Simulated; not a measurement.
## Run report: Mg12ClO12, molecular dynamics (part 5 of 5)

The same run, continued: Mg12ClO12 (slab, 25 atoms in the cell); DFT PBE-D3(BJ), scalar-relativistic, plane waves, PAW, PAW set soft_1, spin-polarised; cutoff 420 eV, 2×2×1 k-mesh, Fermi–Dirac smearing of 0.02 eV, collinear spins. The structure derives from an entry of the Crystallography Open Database. The input holds or restrains some coordinates. It belongs to a series of runs on one base structure; here: dynamics from the start.

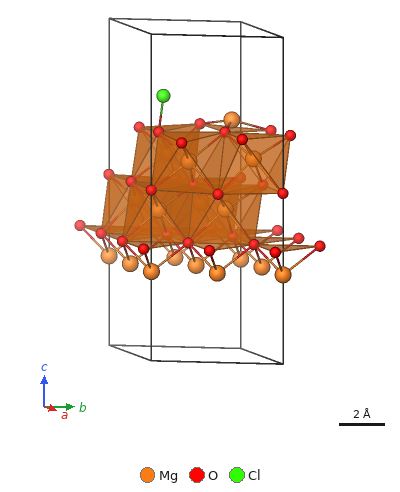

Figure 1. The geometry at step 117 of the log (polyhedral view of the cell of the calculation, with the vacuum cut short, seen slightly off an axis; polyhedra are completed across the faces of the cell).

## Trajectory as extended XYZ, continued
```
25
Lattice="6.0080 0.0000 0.0000 3.0040 5.2031 0.0000 0.0000 0.0000 19.1319" Properties=species:S:1:pos:R:3:forces:R:3 step=101 time_fs=101.0 energy=-30996.10852 temperature=209.8
Mg    0.0000    0.0000    1.0000    0.1082  -0.0487   1.5241
O     4.5060    4.3359    2.2264   -0.0536  -0.0355  -0.7942
Mg    1.5020    2.6015    1.0000   -0.0420  -0.0298   1.7347
O     3.0040    1.7344    2.2264    0.0601  -0.0574  -1.3763
Mg    3.0040    0.0000    1.0000   -0.1180  -0.0127   1.4407
O     7.5100    4.3359    2.2264   -0.0992  -0.1063  -1.8569
Mg    4.5060    2.6015    1.0000    0.0131   0.0540   1.5115
O     6.0080    1.7344    2.2264   -0.1520  -0.1237  -1.8026
Mg    5.8633    3.5597    3.6636    0.7762  -0.8151   0.2571
O     7.4055    2.5873    4.6206    0.8682  -0.1553  -0.2382
Mg    4.4839    0.7595    3.5353    0.1118   1.1108  -0.2835
O     5.8139   -0.0274    4.6323    1.8477  -0.5686   0.1677
Mg    2.9889    3.3848    3.6236   -0.1553   0.3526   0.4418
O     4.5817    2.4554    4.7291   -1.4789   0.8002  -1.2538
Mg    1.4366    0.7823    3.6998    0.0155   0.1773   0.2005
O     6.1555    5.2296    4.6960   -1.8643   0.1586  -0.1756
Mg    3.0321    1.7986    5.9694   -0.4266  -0.5408   0.1502
O     4.4632    0.8479    7.0300    0.2817   0.2071   0.2507
Mg    4.3999    4.3205    7.5204    0.5398   0.6127  -0.1965
O     6.0252    3.4016    7.0249   -0.5957   0.1876   0.4415
Mg    6.0034    1.7758    5.9248   -0.5247  -0.3733   0.0145
O     1.4180    1.0096    6.9330    0.8114  -0.9974   0.4963
Mg    7.4556    4.2707    6.0752    0.2240   0.4420  -0.7818
O     2.8474    3.3922    7.0791   -0.0379  -0.1066   0.0600
Cl    4.6377    1.0337    8.6826   -0.1095  -0.1317   0.0679
25
Lattice="6.0080 0.0000 0.0000 3.0040 5.2031 0.0000 0.0000 0.0000 19.1319" Properties=species:S:1:pos:R:3:forces:R:3 step=105 time_fs=105.0 energy=-30996.12210 temperature=218.1
Mg    0.0000    0.0000    1.0000    0.1087  -0.0329   1.5782
O     4.5060    4.3359    2.2264   -0.0569  -0.0398  -0.7784
Mg    1.5020    2.6015    1.0000   -0.0535  -0.0434   1.7580
O     3.0040    1.7344    2.2264    0.0595  -0.0715  -1.3674
Mg    3.0040    0.0000    1.0000   -0.1174  -0.0064   1.4703
O     7.5100    4.3359    2.2264   -0.0946  -0.0567  -1.8847
Mg    4.5060    2.6015    1.0000    0.0235   0.0489   1.5245
O     6.0080    1.7344    2.2264   -0.1558  -0.1141  -1.8180
Mg    5.8608    3.5555    3.6627    0.7976  -0.6738   0.1610
O     7.4102    2.6144    4.5979    0.7287  -0.4737   0.1078
Mg    4.4813    0.7747    3.5474    0.1065   0.9177  -0.5327
O     5.8121   -0.0038    4.6358    1.9538  -0.7509   0.2327
Mg    2.9870    3.3674    3.6263   -0.1010   0.6809   0.2760
O     4.5723    2.4547    4.7172   -1.4523   0.8963  -1.1538
Mg    1.4380    0.7807    3.7085    0.0014   0.1731   0.1027
O     6.1606    5.2259    4.7011   -1.9543   0.1839  -0.1540
Mg    3.0377    1.8065    5.9557   -0.4565  -0.6314   0.4045
O     4.4639    0.8441    7.0399    0.2733   0.3154   0.1255
Mg    4.4083    4.3143    7.5084    0.0230   0.5828  -0.0439
O     6.0153    3.4222    7.0581   -0.0846  -0.1874  -0.0294
Mg    5.9903    1.7807    5.9098   -0.1643  -0.2857   0.4418
O     1.4324    0.9944    6.9335    0.5150  -0.6559   0.1633
Mg    7.4772    4.2727    6.0863   -0.1951   0.4498  -0.7898
O     2.8247    3.3839    7.0943    0.3878  -0.1161   0.1225
Cl    4.6343    1.0319    8.6896   -0.0925  -0.1093   0.0832
25
Lattice="6.0080 0.0000 0.0000 3.0040 5.2031 0.0000 0.0000 0.0000 19.1319" Properties=species:S:1:pos:R:3:forces:R:3 step=109 time_fs=109.0 energy=-30996.18129 temperature=247.5
Mg    0.0000    0.0000    1.0000    0.1191  -0.0184   1.6327
O     4.5060    4.3359    2.2264   -0.0526  -0.0452  -0.8131
Mg    1.5020    2.6015    1.0000   -0.0624  -0.0616   1.7781
O     3.0040    1.7344    2.2264    0.0598  -0.0864  -1.3910
Mg    3.0040    0.0000    1.0000   -0.1270  -0.0019   1.5104
O     7.5100    4.3359    2.2264   -0.0884  -0.0001  -1.8889
Mg    4.5060    2.6015    1.0000    0.0319   0.0530   1.5465
O     6.0080    1.7344    2.2264   -0.1634  -0.1045  -1.8059
Mg    5.8634    3.5470    3.6629    0.7500  -0.4699   0.0215
O     7.4219    2.6370    4.5762    0.4430  -0.7274   0.4873
Mg    4.4793    0.7959    3.5564    0.1190   0.5456  -0.6103
O     5.8289    0.0129    4.6415    1.6386  -0.7336   0.2205
Mg    2.9844    3.3542    3.6308    0.0181   0.9798   0.0319
O     4.5489    2.4627    4.6943   -1.1813   0.8264  -0.8636
Mg    1.4394    0.7802    3.7179    0.0401   0.1385  -0.0355
O     6.1470    5.2239    4.7046   -1.7040   0.2232  -0.1834
Mg    3.0404    1.8105    5.9445   -0.5045  -0.6749   0.6314
O     4.4671    0.8433    7.0510    0.2574   0.3824  -0.0720
Mg    4.4169    4.3119    7.4961   -0.5236   0.5179   0.1410
O     6.0045    3.4411    7.0912    0.4918  -0.5449  -0.4839
Mg    5.9760    1.7839    5.8975    0.1352  -0.1905   0.7731
O     1.4518    0.9728    6.9356    0.2116  -0.2274  -0.1475
Mg    7.4977    4.2775    6.0924   -0.5611   0.4282  -0.7427
O     2.8055    3.3745    7.1108    0.7232  -0.1252   0.1336
Cl    4.6305    1.0297    8.6971   -0.0708  -0.0834   0.1298
25
Lattice="6.0080 0.0000 0.0000 3.0040 5.2031 0.0000 0.0000 0.0000 19.1319" Properties=species:S:1:pos:R:3:forces:R:3 step=113 time_fs=113.0 energy=-30996.24332 temperature=278.6
Mg    0.0000    0.0000    1.0000    0.1335  -0.0118   1.6793
O     4.5060    4.3359    2.2264   -0.0423  -0.0482  -0.8920
Mg    1.5020    2.6015    1.0000   -0.0643  -0.0770   1.7917
O     3.0040    1.7344    2.2264    0.0575  -0.1014  -1.4452
Mg    3.0040    0.0000    1.0000   -0.1412  -0.0005   1.5563
O     7.5100    4.3359    2.2264   -0.0824   0.0558  -1.8655
Mg    4.5060    2.6015    1.0000    0.0342   0.0663   1.5696
O     6.0080    1.7344    2.2264   -0.1722  -0.0942  -1.7685
Mg    5.8708    3.5355    3.6632    0.6477  -0.2325  -0.1267
O     7.4379    2.6529    4.5590    0.0655  -0.8801   0.8327
Mg    4.4780    0.8205    3.5615    0.1392   0.0641  -0.5676
O     5.8613    0.0226    4.6493    0.9770  -0.5790   0.1617
Mg    2.9819    3.3471    3.6355    0.1387   1.2478  -0.2591
O     4.5142    2.4785    4.6630   -0.6898   0.6052  -0.4092
Mg    1.4412    0.7806    3.7271    0.1264   0.1040  -0.2067
O     6.1171    5.2242    4.7064   -1.1755   0.2559  -0.2411
Mg    3.0400    1.8102    5.9373   -0.5599  -0.6637   0.7948
O     4.4729    0.8462    7.0615    0.2391   0.4030  -0.2897
Mg    4.4222    4.3126    7.4846   -0.9266   0.3832   0.3132
O     5.9983    3.4549    7.1199    0.9415  -0.8076  -0.8369
Mg    5.9624    1.7858    5.8900    0.3450  -0.0940   0.9799
O     1.4735    0.9489    6.9364   -0.0449   0.2165  -0.3800
Mg    7.5148    4.2851    6.0938   -0.7780   0.3550  -0.6318
O     2.7930    3.3638    7.1286    0.8822  -0.1059   0.0625
Cl    4.6263    1.0271    8.7052   -0.0504  -0.0609   0.1782
25
Lattice="6.0080 0.0000 0.0000 3.0040 5.2031 0.0000 0.0000 0.0000 19.1319" Properties=species:S:1:pos:R:3:forces:R:3 step=117 time_fs=117.0 energy=-30996.27044 temperature=294.2
Mg    0.0000    0.0000    1.0000    0.1480  -0.0112   1.7105
O     4.5060    4.3359    2.2264   -0.0300  -0.0460  -1.0015
Mg    1.5020    2.6015    1.0000   -0.0595  -0.0891   1.7957
O     3.0040    1.7344    2.2264    0.0487  -0.1149  -1.5225
Mg    3.0040    0.0000    1.0000   -0.1561  -0.0001   1.5994
O     7.5100    4.3359    2.2264   -0.0773   0.1027  -1.8123
Mg    4.5060    2.6015    1.0000    0.0304   0.0838   1.5878
O     6.0080    1.7344    2.2264   -0.1787  -0.0834  -1.7129
Mg    5.8823    3.5224    3.6627    0.5030  -0.0026  -0.2448
O     7.4546    2.6603    4.5498   -0.3110  -0.9014   1.0747
Mg    4.4776    0.8457    3.5631    0.1429  -0.3995  -0.4869
O     5.9032    0.0269    4.6587    0.1342  -0.3817   0.1162
Mg    2.9802    3.3479    3.6385    0.1660   1.4653  -0.5481
O     4.4727    2.5003    4.6277   -0.0483   0.2715   0.1356
Mg    1.4437    0.7817    3.7350    0.2272   0.1065  -0.4076
O     6.0758    5.2268    4.7059   -0.4760   0.2386  -0.2767
Mg    3.0359    1.8057    5.9350   -0.5951  -0.5883   0.8565
O     4.4811    0.8529    7.0692    0.2184   0.3801  -0.4536
Mg    4.4218    4.3158    7.4750   -1.0231   0.1434   0.4284
O     6.0010    3.4612    7.1408    1.0896  -0.8878  -1.0434
Mg    5.9509    1.7872    5.8886    0.5001  -0.0098   1.0742
O     1.4948    0.9269    6.9335   -0.2441   0.6000  -0.5063
Mg    7.5271    4.2950    6.0912   -0.8185   0.2122  -0.4616
O     2.7889    3.3521    7.1470    0.8465  -0.0390  -0.0838
Cl    4.6220    1.0242    8.7140   -0.0371  -0.0493   0.1832
25
Lattice="6.0080 0.0000 0.0000 3.0040 5.2031 0.0000 0.0000 0.0000 19.1319" Properties=species:S:1:pos:R:3:forces:R:3 step=122 time_fs=122.0 energy=-30996.24041 temperature=284.9
Mg    0.0000    0.0000    1.0000    0.1640  -0.0116   1.7197
O     4.5060    4.3359    2.2264   -0.0199  -0.0341  -1.1546
Mg    1.5020    2.6015    1.0000   -0.0498  -0.1013   1.7832
O     3.0040    1.7344    2.2264    0.0256  -0.1249  -1.6364
Mg    3.0040    0.0000    1.0000   -0.1727  -0.0011   1.6357
O     7.5100    4.3359    2.2264   -0.0699   0.1403  -1.7083
Mg    4.5060    2.6015    1.0000    0.0230   0.1051   1.5986
O     6.0080    1.7344    2.2264   -0.1786  -0.0713  -1.6359
Mg    5.9012    3.5061    3.6598    0.2784   0.2224  -0.3006
O     7.4712    2.6578    4.5527   -0.6198  -0.7245   1.1389
Mg    4.4784    0.8737    3.5608    0.1069  -0.7912  -0.3775
O     5.9569    0.0272    4.6722   -0.8972  -0.1759   0.1016
Mg    2.9794    3.3622    3.6373   -0.0245   1.6041  -0.7953
O     4.4206    2.5308    4.5857    0.8094  -0.2250   0.7915
Mg    1.4490    0.7840    3.7412    0.2840   0.1876  -0.6688
O     6.0182    5.2332    4.7015    0.4763   0.1053  -0.2392
Mg    3.0255    1.7949    5.9398   -0.5580  -0.3970   0.7514
O     4.4943    0.8664    7.0729    0.1779   0.2967  -0.4752
Mg    4.4125    4.3208    7.4668   -0.6681  -0.2218   0.4618
O     6.0187    3.4572    7.1529    0.8080  -0.6973  -1.0932
Mg    5.9411    1.7889    5.8964    0.6695   0.0656   1.0452
O     1.5183    0.9076    6.9232   -0.4395   0.8572  -0.4853
Mg    7.5355    4.3091    6.0841   -0.6838  -0.0384  -0.2195
O     2.7949    3.3370    7.1688    0.5932   0.0864  -0.3051
Cl    4.6162    1.0203    8.7263   -0.0342  -0.0553   0.0672
25
Lattice="6.0080 0.0000 0.0000 3.0040 5.2031 0.0000 0.0000 0.0000 19.1319" Properties=species:S:1:pos:R:3:forces:R:3 step=126 time_fs=126.0 energy=-30996.18981 temperature=265.2
Mg    0.0000    0.0000    1.0000    0.1741  -0.0102   1.6999
O     4.5060    4.3359    2.2264   -0.0216  -0.0171  -1.2668
Mg    1.5020    2.6015    1.0000   -0.0450  -0.1074   1.7564
O     3.0040    1.7344    2.2264   -0.0013  -0.1221  -1.7258
Mg    3.0040    0.0000    1.0000   -0.1829  -0.0071   1.6426
O     7.5100    4.3359    2.2264   -0.0605   0.1520  -1.6053
Mg    4.5060    2.6015    1.0000    0.0203   0.1210   1.5961
O     6.0080    1.7344    2.2264   -0.1686  -0.0647  -1.5837
Mg    5.9184    3.4943    3.6554    0.0801   0.3313  -0.2535
O     7.4781    2.6477    4.5672   -0.6686  -0.4455   0.9699
Mg    4.4798    0.8908    3.5561    0.0531  -0.9060  -0.2599
O     5.9912    0.0253    4.6841   -1.5147  -0.0567   0.0753
Mg    2.9786    3.3850    3.6308   -0.2730   1.5347  -0.7988
O     4.3868    2.5533    4.5599    1.3593  -0.5857   1.1594
Mg    1.4552    0.7872    3.7415    0.2062   0.2887  -0.8240
O     5.9763    5.2396    4.6954    1.1816  -0.0745  -0.1461
Mg    3.0132    1.7833    5.9489   -0.4248  -0.1747   0.5192
O     4.5068    0.8806    7.0707    0.1172   0.1875  -0.3130
Mg    4.4002    4.3235    7.4634   -0.1530  -0.4085   0.4033
O     6.0418    3.4464    7.1509    0.3705  -0.3896  -0.9879
Mg    5.9378    1.7906    5.9102    0.7867   0.0990   0.8917
O     1.5325    0.9010    6.9096   -0.5904   0.7941  -0.3082
Mg    7.5373    4.3203    6.0766   -0.5043  -0.2412  -0.0619
O     2.8063    3.3256    7.1832    0.2989   0.1738  -0.4502
Cl    4.6114    1.0168    8.7365   -0.0393  -0.0712  -0.1284
25
Lattice="6.0080 0.0000 0.0000 3.0040 5.2031 0.0000 0.0000 0.0000 19.1319" Properties=species:S:1:pos:R:3:forces:R:3 step=130 time_fs=130.0 energy=-30996.15440 temperature=252.3
Mg    0.0000    0.0000    1.0000    0.1786  -0.0087   1.6550
O     4.5060    4.3359    2.2264   -0.0342   0.0065  -1.3519
Mg    1.5020    2.6015    1.0000   -0.0461  -0.1044   1.7135
O     3.0040    1.7344    2.2264   -0.0325  -0.1058  -1.7980
Mg    3.0040    0.0000    1.0000   -0.1868  -0.0233   1.6266
O     7.5100    4.3359    2.2264   -0.0476   0.1500  -1.4977
Mg    4.5060    2.6015    1.0000    0.0235   0.1369   1.5828
O     6.0080    1.7344    2.2264   -0.1475  -0.0616  -1.5480
Mg    5.9363    3.4846    3.6495   -0.1159   0.3768  -0.1304
O     7.4787    2.6334    4.5912   -0.5651  -0.1094   0.6361
Mg    4.4815    0.9023    3.5499   -0.0079  -0.8699  -0.0930
O     6.0113    0.0229    4.6968   -1.8352   0.0468  -0.0200
Mg    2.9762    3.4176    3.6194   -0.4077   1.2466  -0.5693
O     4.3656    2.5704    4.5449    1.6082  -0.7939   1.2806
Mg    1.4627    0.7923    3.7366    0.0212   0.3647  -0.8560
O     5.9454    5.2453    4.6878    1.7191  -0.2609  -0.0388
Mg    2.9981    1.7705    5.9614   -0.1810   0.0834   0.1861
O     4.5206    0.8967    7.0657    0.0161   0.0428  -0.0357
Mg    4.3868    4.3236    7.4625    0.3954  -0.4142   0.2879
O     6.0687    3.4318    7.1393   -0.0815  -0.0324  -0.7700
Mg    5.9396    1.7930    5.9296    0.8585   0.0996   0.6131
O     1.5410    0.9019    6.8931   -0.7584   0.4897   0.0003
Mg    7.5358    4.3300    6.0686   -0.3118  -0.3917   0.0279
O     2.8207    3.3159    7.1935   -0.0178   0.2192  -0.5352
Cl    4.6064    1.0131    8.7461   -0.0436  -0.0866  -0.3658
```

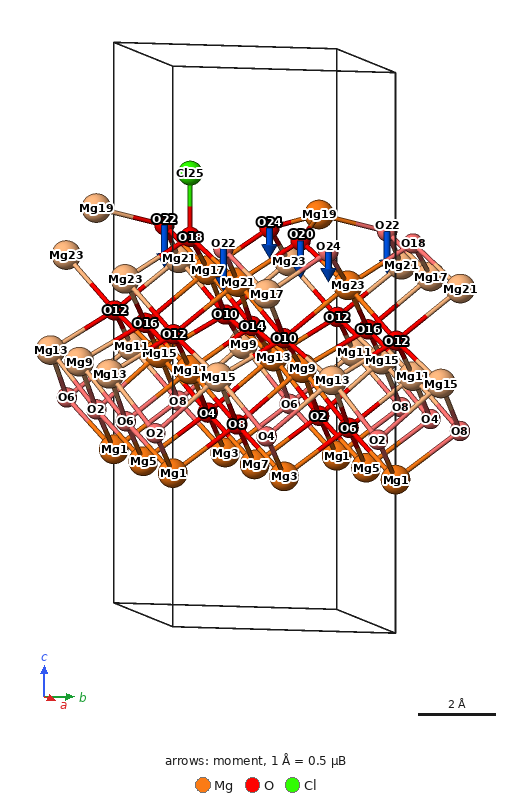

Figure 2. Magnetic moments of the sites as blue arrows (ball-and-stick view of the cell of the calculation, with the vacuum cut short, seen slightly off an axis; neighbours outside the cell are drawn fainter; atoms are numbered from 1 in the order of the input); small moments hardly show. The run is collinear, so the axis drawn is arbitrary. Site moments: O22 (−0.56 μB); O20 (−0.50 μB); O24 (−0.40 μB); O16 (−0.10 μB); O12 (−0.07 μB). They are counted near the atoms and needn't add up to the moment of the cell.

Run time: the PBE-D3(BJ) dynamics run behind this (25 atoms in its input) took 29 min of wall time on 4 threads of Arm Neoverse V1, with a peak memory of 1.6 GiB. Launch command: `dft run input.yaml --threads 4 --pin off --max-ram 10240MiB --backend cpu --events-out ev --progress --plain --runs-dir out`. The host was shared with other jobs. The program was a development build.
